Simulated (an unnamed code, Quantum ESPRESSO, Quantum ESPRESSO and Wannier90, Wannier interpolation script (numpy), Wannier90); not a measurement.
**free-standing square Nb monolayer, spacing 3.069 A: intrinsic spin Hall effect**

Wanted: a Wannier model of free-standing square Nb monolayer, spacing 3.069 A with spin–orbit coupling and its spin Hall conductivity.

Main program and level: Quantum ESPRESSO and Wannier90; PBE, plane waves, spinors with spin–orbit coupling; Wannier interpolation.

**1. The starting structure**

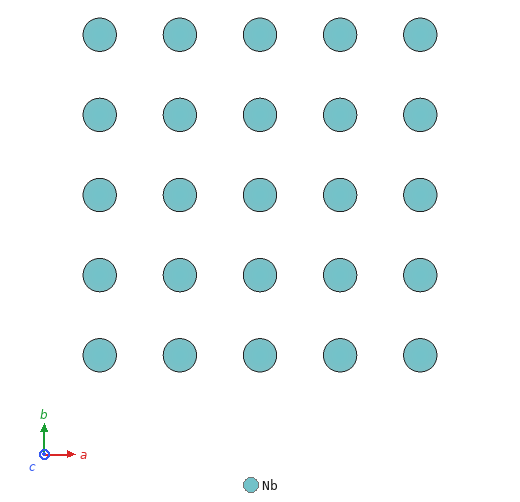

The cell as given, from above (niobium teal). 4×4×1 cells are drawn. Some periodic images of atoms are drawn too.

The cell holds 1 atom: 1 Nb. Cell: a = 3.069 Å, b = 3.069 Å, c = 14.000 Å, α = 90.0°, β = 90.0°, γ = 90.0°. model lattice. Vacuum lies along c.

 

**2. The state with spin–orbit coupling**

Without spin–orbit coupling the anomalous Hall conductivity of a collinear magnet vanishes, so the run uses two-component states. It also sets the energy scale for the windows of the Wannier step. With the coupling on, the direction of the moments lowers the symmetry and decides which components may be finite.

Starting order: parallel moments, majority spin along (0.00, 0.00, 1.00).

Input file scf.in:

```
&control
  calculation = 'scf', prefix = 'w', outdir = './tmp', pseudo_dir = './pseudo'
/
&system
  ibrav = 0, nat = 1, ntyp = 1
  ecutwfc = 70
  occupations = 'smearing', smearing = 'fd', degauss = 0.003675
  nbnd = 29
  noncolin = .true., lspinorb = .true.
  starting_magnetization(1) = 0.115, angle1(1) = 0.0000, angle2(1) = 0.0000
/
&electrons
  conv_thr = 1e-09, mixing_beta = 0.4, mixing_mode = 'plain', electron_maxstep = 100
/
CELL_PARAMETERS angstrom
 3.06900000 0.00000000 0.00000000
 0.00000000 3.06900000 0.00000000
 0.00000000 0.00000000 14.00000000
ATOMIC_SPECIES
 Nb 1.0 Nb.upf
ATOMIC_POSITIONS crystal
 Nb 0.00000000 0.00000000 0.50000000
K_POINTS automatic
 7 7 1 0 0 0
```

The run is started by

```sh
$ OMP_NUM_THREADS=1 mpirun -n 2 pw.x -nk 2 -in scf.in > scf.out
```

The log of the run:

```text
[excerpt: banner, timings and solver notes left out]
Program PWSCF v.7.5 starts
     bravais-lattice index     =            0
     lattice parameter (alat)  =       5.7996  a.u.
     unit-cell volume          =     889.8533 (a.u.)^3
     number of atoms/cell      =            1
     number of atomic types    =            1
     number of electrons       =        13.00
     number of Kohn-Sham states=           29
     kinetic-energy cutoff     =      70.0000  Ry
     charge density cutoff     =     280.0000  Ry
     scf convergence threshold =      1.0E-09
     mixing beta               =       0.4000
     number of iterations used =            8  plain     mixing
     Exchange-correlation= PBE
                           (   1   4   3   4   0   0   0)
     Noncollinear calculation with spin-orbit
     celldm(1)=   5.799569  celldm(2)=   0.000000  celldm(3)=   0.000000
     celldm(4)=   0.000000  celldm(5)=   0.000000  celldm(6)=   0.000000
     crystal axes: (cart. coord. in units of alat)
               a(1) = (   1.000000   0.000000   0.000000 )
               a(2) = (   0.000000   1.000000   0.000000 )
               a(3) = (   0.000000   0.000000   4.561746 )
     reciprocal axes: (cart. coord. in units 2 pi/alat)
               b(1) = (  1.000000  0.000000  0.000000 )
               b(2) = (  0.000000  1.000000  0.000000 )
               b(3) = (  0.000000  0.000000  0.219214 )
     PseudoPot. # 1 for Nb read from file:
     ./pseudo/Nb.upf
     Pseudo is Norm-conserving + core correction, Zval = 13.0
     Generated using ONCVPSP code by D. R. Hamann
     atomic species   valence    mass     pseudopotential
     Nb               13.00     1.00000     Nb( 1.00)
     16 Sym. Ops., with inversion, found
   Cartesian axes
     site n.     atom                  positions (alat units)
         1        Nb     tau(   1) = (   0.0000000   0.0000000   2.2808732  )
     number of k points=    10  Fermi-Dirac smearing, width (Ry)=  0.0037
                       cart. coord. in units 2pi/alat
        k(    1) = (   0.0000000   0.0000000   0.0000000), wk =   0.0204082
        k(    2) = (   0.0000000   0.1428571   0.0000000), wk =   0.0816327
        k(    3) = (   0.0000000   0.2857143   0.0000000), wk =   0.0816327
        k(    4) = (   0.0000000   0.4285714   0.0000000), wk =   0.0816327
        k(    5) = (   0.1428571   0.1428571   0.0000000), wk =   0.0816327
        k(    6) = (   0.1428571   0.2857143   0.0000000), wk =   0.1632653
        k(    7) = (   0.1428571   0.4285714   0.0000000), wk =   0.1632653
        k(    8) = (   0.2857143   0.2857143   0.0000000), wk =   0.0816327
[... cut ...]
          k = 0.1429 0.4286 0.0000 (  8819 PWs)   bands (ev):
   -56.2428 -56.2423 -33.7583 -33.7582 -31.7712 -31.7712 -31.4673 -31.4669
    -1.9482  -1.9479  -1.9062  -1.9059  -0.9915  -0.9910  -0.3121  -0.3108
     0.4259   0.4263   1.4658   1.4662   4.0734   4.0741   5.2911   5.2915
     5.9239   5.9241   6.6697   6.6701   7.4451
          k = 0.2857 0.2857 0.0000 (  8783 PWs)   bands (ev):
   -56.2394 -56.2389 -33.7568 -33.7567 -31.7103 -31.7102 -31.5591 -31.5587
    -2.1108  -2.1104  -1.2933  -1.2930  -0.5745  -0.5743  -0.3375  -0.3364
    -0.2665  -0.2663   0.4503   0.4508   3.9096   3.9102   5.3076   5.3078
     6.8317   6.8322   6.9660   6.9662   8.1151
          k = 0.2857 0.4286 0.0000 (  8787 PWs)   bands (ev):
   -56.2248 -56.2243 -33.7898 -33.7898 -31.7496 -31.7495 -31.6042 -31.6038
    -2.2265  -2.2260  -1.5802  -1.5798  -0.6196  -0.6193  -0.0599  -0.0588
     0.1246   0.1252   2.3851   2.3855   5.3023   5.3030   5.7192   5.7196
     6.8690   6.8692   7.5092   7.5097   8.4072
          k = 0.4286 0.4286 0.0000 (  8795 PWs)   bands (ev):
   -56.2103 -56.2098 -33.8197 -33.8197 -31.7399 -31.7397 -31.6982 -31.6978
    -2.8374  -2.8369  -1.3210  -1.3206  -1.1963  -1.1959   0.2589   0.2603
     2.2789   2.2792   3.3450   3.3454   5.4133   5.4136   6.7271   6.7278
     7.8204   7.8210   8.3469   8.3471   8.8198
     the Fermi energy is    -1.0681 ev
!    total energy              =    -124.30150658 Ry
     estimated scf accuracy    <          9.7E-10 Ry
     smearing contrib. (-TS)   =      -0.00152005 Ry
     internal energy E=F+TS    =    -124.29998654 Ry
     The total energy is F=E-TS. E is the sum of the following terms:
     one-electron contribution =    -244.17174971 Ry
     hartree contribution      =     120.06852517 Ry
     xc contribution           =     -25.74635473 Ry
     ewald contribution        =      25.54959273 Ry
     total magnetization       =     0.00     0.00     0.00 Bohr mag/cell
     absolute magnetization    =     0.00 Bohr mag/cell
     convergence has been achieved in  56 iterations
     XML data file, charge density, pseudopotentials, collected wavefunctions
     Called by init_run:
     Called by electrons:
     Called by c_bands:
     Called by *egterg:
     Called by h_psi:
                                        0.00s GPU  (    1119 calls)
     General routines
     Parallel routines
=------------------------------------------------------------------------------=
   JOB DONE.
=------------------------------------------------------------------------------=
=------------------------------------------------------------------------------=
   JOB DONE.
=------------------------------------------------------------------------------=
```

It took 2.6 min on 2 MPI ranks of Arm Neoverse V2, shared host.

This step gave:

```
Fermi energy           : -1.068 eV
magnetization          : 0, 0, 0 μB
absolute magnetization : 0 μB
```

Spin moment in the sphere by atom:

| atom | x (μB) | y (μB) | z (μB) | size |
| --- | --- | --- | --- | --- |
| Nb1 | 0.0000 | 0.0000 | 0.0005 | 0.0005 |

The moments are lost.

**3. Reference path**

A path that lies mostly off the mesh serves as the test of the interpolation.

Input file bands.in:

```
&control
  calculation = 'bands', prefix = 'w', outdir = './tmp', pseudo_dir = './pseudo', verbosity = 'low'
/
&system
  ibrav = 0, nat = 1, ntyp = 1
  ecutwfc = 70
  occupations = 'smearing', smearing = 'fd', degauss = 0.003675
  nbnd = 29
  noncolin = .true., lspinorb = .true.
  starting_magnetization(1) = 0.115, angle1(1) = 0.0000, angle2(1) = 0.0000
/
&electrons
  conv_thr = 1e-09, mixing_beta = 0.4, mixing_mode = 'plain', electron_maxstep = 100, diago_full_acc = .true.
/
CELL_PARAMETERS angstrom
 3.06900000 0.00000000 0.00000000
 0.00000000 3.06900000 0.00000000
 0.00000000 0.00000000 14.00000000
ATOMIC_SPECIES
 Nb 1.0 Nb.upf
ATOMIC_POSITIONS crystal
 Nb 0.00000000 0.00000000 0.50000000
K_POINTS crystal_b
4
 0.00000000 0.00000000 0.00000000 10
 0.00000000 0.50000000 0.00000000 10
 0.50000000 0.50000000 0.00000000 10
 0.00000000 0.00000000 0.00000000 10
```

The run is started by

```sh
$ OMP_NUM_THREADS=1 mpirun -n 2 pw.x -nk 2 -in bands.in > bands.out
```

The log of the run:

```text
[excerpt: banner, timings and solver notes left out]
[banner, memory and clock lines left out]
     bravais-lattice index     =            0
     lattice parameter (alat)  =       5.7996  a.u.
     unit-cell volume          =     889.8533 (a.u.)^3
     number of atoms/cell      =            1
     number of atomic types    =            1
     number of electrons       =        13.00
     number of Kohn-Sham states=           29
     kinetic-energy cutoff     =      70.0000  Ry
     charge density cutoff     =     280.0000  Ry
     Exchange-correlation= PBE
[...]
0.7997   0.8000   1.0530   1.0534   2.0088   2.0092   2.9144   2.9145
     3.9618   3.9620   4.7426   4.7430   7.5060
          k = 0.0000 0.0000 0.0000 (  8799 PWs)   bands (ev):
   -56.2922 -56.2918 -33.6508 -33.6506 -31.6350 -31.6346 -31.2883 -31.2880
    -4.5361  -4.5358  -2.5922  -2.5920  -1.4726  -1.4717  -0.1744  -0.1739
     0.8310   0.8313   0.9113   0.9116   2.1189   2.1193   2.8391   2.8392
     3.8537   3.8538   4.6737   4.6740   7.4013
     XML data file, pseudopotentials, collected wavefunctions
                                        0.00s GPU  (    1169 calls)
                                        0.00s GPU  (    1169 calls)
```

Wall time 83 s (2 MPI ranks); 2.8 min of CPU time.

**4. States on the Wannier mesh**

This interface needs every point of a uniform mesh, without symmetry, and many empty states for the outer window.

Input file nscf.in:

```
&control
  calculation = 'nscf', prefix = 'w', outdir = './tmp', pseudo_dir = './pseudo', verbosity = 'low'
/
&system
  ibrav = 0, nat = 1, ntyp = 1
  ecutwfc = 70
  occupations = 'smearing', smearing = 'fd', degauss = 0.003675
  nbnd = 89
  noncolin = .true., lspinorb = .true.
  starting_magnetization(1) = 0.115, angle1(1) = 0.0000, angle2(1) = 0.0000
  nosym = .true., noinv = .true.
/
&electrons
  conv_thr = 1e-09, mixing_beta = 0.4, mixing_mode = 'plain', electron_maxstep = 100, diago_full_acc = .true.
/
CELL_PARAMETERS angstrom
 3.06900000 0.00000000 0.00000000
 0.00000000 3.06900000 0.00000000
 0.00000000 0.00000000 14.00000000
ATOMIC_SPECIES
 Nb 1.0 Nb.upf
ATOMIC_POSITIONS crystal
 Nb 0.00000000 0.00000000 0.50000000
K_POINTS crystal
25
 0.0000000000 0.0000000000 0.0000000000 0.04000000
 0.0000000000 0.2000000000 0.0000000000 0.04000000
 0.0000000000 0.4000000000 0.0000000000 0.04000000
 ... (the rest of the uniform mesh)
```

The run is started by

```sh
$ OMP_NUM_THREADS=1 mpirun -n 2 pw.x -nk 2 -in nscf.in > nscf.out
```

The log of the run:

```text
[excerpt: banner, timings and solver notes left out]
[banner, memory and clock lines left out]
     bravais-lattice index     =            0
     lattice parameter (alat)  =       5.7996  a.u.
     unit-cell volume          =     889.8533 (a.u.)^3
     number of atoms/cell      =            1
     number of atomic types    =            1
     number of electrons       =        13.00
     number of Kohn-Sham states=           89
     kinetic-energy cutoff     =      70.0000  Ry
     charge density cutoff     =     280.0000  Ry
[...]
17.6573  17.6575  17.9893  17.9893  18.0328  18.0328  18.0774  18.0777
    19.0887  19.0892  19.5586  19.5587  20.2672  20.2673  20.6570  20.6570
    21.4529  21.4530  21.5123  21.5124  22.4886  22.4888  22.5891  22.5894
    23.4320  23.4322  23.5490  23.5492  23.9810  23.9813  24.0598  24.0601
    24.5789
     the Fermi energy is    -1.0545 ev
     (compare with:    -1.0681 eV, computed in scf)
     XML data file, pseudopotentials, collected wavefunctions
                                        0.00s GPU  (    1233 calls)
                                        0.00s GPU  (    1233 calls)
```

Wall time 5.4 min (2 MPI ranks).

**5. The interface to Wannier90**

Overlaps between neighbouring points give spreads and the position operator; the spin matrices serve the spin current.

Input file pw2wan.in:

```
&inputpp
  outdir = './tmp', prefix = 'w', seedname = 'w'
  write_mmn = .true., write_amn = .true., write_spn = .true., spn_formatted = .true.
/
```

The run is started by

```sh
$ OMP_NUM_THREADS=1 mpirun -n 2 pw2wannier90.x -in pw2wan.in > pw2wannier90.out
```

The log of the run:

```text
[excerpt: banner, timings and solver notes left out]
[banner, memory and clock lines left out]
     Reading nscf_save data
     ./tmp/w.save/
     IMPORTANT: XC functional enforced from input :
     Exchange-correlation= PBE
                           (   1   4   3   4   0   0   0)
     Any further DFT definition will be discarded
     Please, verify this is what you really want
     Reading collected, re-writing distributed wavefunctions
      Spin CASE ( non-collinear )
  Wannier mode is: standalone
  -----------------
  *** Reading nnkp
  -----------------
[...]
0.000000    0.000000    2.280873  1  1  1    1.000000
[... cut ...]
  *** Compute  A projections
  Number of local k points =       25
  AMN calculated
  ---------------
  *** Compute  M
  ---------------
  Number of local k points =       25
  MMN calculated
  ------------------
  *** Compute  Spin
  ------------------
  Number of local k points =       25
  SPIN calculated
  *** Orbital terms are not computed
  *** SHC terms are not computed
  ----------------
  *** Write bands
  ----------------
  *** Plot info is not printed
  *** Parity info is not printed
  ------------
  *** Stop pp
  ------------
     Internal routines:
     Internal routines:
```

The job ended after 33 s (2 MPI ranks).

**6. Wannier90**

The subspace is chosen for smoothness across the zone with the frozen states kept; with no localisation steps the functions are the projections of the trial orbitals on that subspace.

Input file w.win:

```
num_wann = 18
num_bands = 81
exclude_bands = 1-8
dis_win_max = 23.96
dis_froz_max = 1.93
dis_num_iter = 40
dis_conv_tol = 1e-7
dis_mix_ratio = 0.8
num_iter = 0
conv_tol = 1e-6
conv_window = 4
num_print_cycles = 50
guiding_centres = true
spinors = true
spn_formatted = true
write_u_matrices = true
begin projections
f=0.000000,0.000000,0.500000:s;p;d
end projections
begin unit_cell_cart
ang
 3.06900000 0.00000000 0.00000000
 0.00000000 3.06900000 0.00000000
 0.00000000 0.00000000 14.00000000
end unit_cell_cart
begin atoms_frac
Nb 0.00000000 0.00000000 0.50000000
end atoms_frac
mp_grid = 5 5 1
begin kpoints
 0.0000000000 0.0000000000 0.0000000000
 0.0000000000 0.2000000000 0.0000000000
 0.0000000000 0.4000000000 0.0000000000
 ... (the rest of the uniform mesh)
end kpoints
```

The run is started by

```sh
$ OMP_NUM_THREADS=1 mpirun -n 2 wannier90.x w > wannier90.out
```

The log of the run:

```text
[excerpt: banners, tables of k-points and intermediate centres left out]
                                    SYSTEM
                                    ------
                              Lattice Vectors (Ang)
                    a_1     3.069000   0.000000   0.000000
                    a_2     0.000000   3.069000   0.000000
                    a_3     0.000000   0.000000  14.000000
                   Unit Cell Volume:     131.86265  (Ang^3)
                        Reciprocal-Space Vectors (Ang^-1)
                    b_1     2.047307   0.000000   0.000000
                    b_2     0.000000   2.047307   0.000000
                    b_3     0.000000   0.000000   0.448799
 *----------------------------------------------------------------------------*
 |   Site       Fractional Coordinate          Cartesian Coordinate (Ang)     |
 +----------------------------------------------------------------------------+
 | nb   1   0.00000   0.00000   0.50000   |    0.00000   0.00000   7.00000    |
 *----------------------------------------------------------------------------*
                                ------------
                                K-POINT GRID
                                ------------
[... cut ...]
 Final State
  WF centre and spread    1  ( -0.000000, -0.000000,  7.000000 )     2.76523225
  WF centre and spread    2  ( -0.000000,  0.000000,  7.000000 )     2.76526801
  WF centre and spread    3  ( -0.000000,  0.000000,  7.000000 )     3.69208160
  WF centre and spread    4  (  0.000000, -0.000000,  7.000000 )     3.69219981
  WF centre and spread    5  ( -0.000000, -0.000000,  7.000000 )     3.14667287
  WF centre and spread    6  ( -0.000000, -0.000000,  7.000000 )     3.14670547
  WF centre and spread    7  ( -0.000000, -0.000000,  7.000000 )     3.14667287
  WF centre and spread    8  ( -0.000000,  0.000000,  7.000000 )     3.14670548
  WF centre and spread    9  (  0.000000, -0.000000,  7.000000 )     1.35741181
  WF centre and spread   10  ( -0.000000,  0.000000,  7.000000 )     1.35747405
  WF centre and spread   11  (  0.000000, -0.000000,  7.000000 )     1.43330509
  WF centre and spread   12  ( -0.000000, -0.000000,  7.000000 )     1.43330788
  WF centre and spread   13  (  0.000000, -0.000000,  7.000000 )     1.43330509
  WF centre and spread   14  (  0.000000,  0.000000,  7.000000 )     1.43330788
  WF centre and spread   15  (  0.000000, -0.000000,  7.000000 )     1.07901330
  WF centre and spread   16  ( -0.000000, -0.000000,  7.000000 )     1.07901018
  WF centre and spread   17  (  0.000000,  0.000000,  7.000000 )     1.30563653
  WF centre and spread   18  ( -0.000000,  0.000000,  7.000000 )     1.30564466
  Sum of centres and spreads ( -0.000000, -0.000000,126.000000 )    38.71895481
         Spreads (Ang^2)       Omega I      =    23.928674848
        ================       Omega D      =     0.000376192
                               Omega OD     =    14.789903769
    Final Spread (Ang^2)       Omega Total  =    38.718954809
 Writing checkpoint file w.chk... done
 *---------------------------------------------------------------------------*
 |                               PLOTTING                                    |
 *---------------------------------------------------------------------------*
 *===========================================================================*
 *===========================================================================*
 All done: wannier90 exiting
```

Wannier90's subspace iteration was stopped at its cap, which is common practice; the check of the interpolation is the first test of the model.

Numbers from this step:

```
gauge-invariant spread : 23.93 Å²
diagonal spread        : 3.76e-4 Å²
off-diagonal spread    : 14.79 Å²
total spread           : 38.72 Å²
```

(Part 1 of 2 ends here.)

[Logs and program files are shortened in this print: banners, set-up blocks, solver, clock and traceback lines can be left out without a mark of their own.]

[Logs are printed without paths, hosts, clocks, repeated set-up lines and the standing remarks that a program may print on its own settings, such as how far it seeks lower states.]

[Hosts, paths, dates, database ids (printed as entryN), source tags and the programs' standing remarks are cut or masked in the printed files.]

[Where a cell is said to come from a database of computed structures, the database is the Materials Project.]

[Lattice constants of own cells that a recipe calls measured were typed without a cited source.]
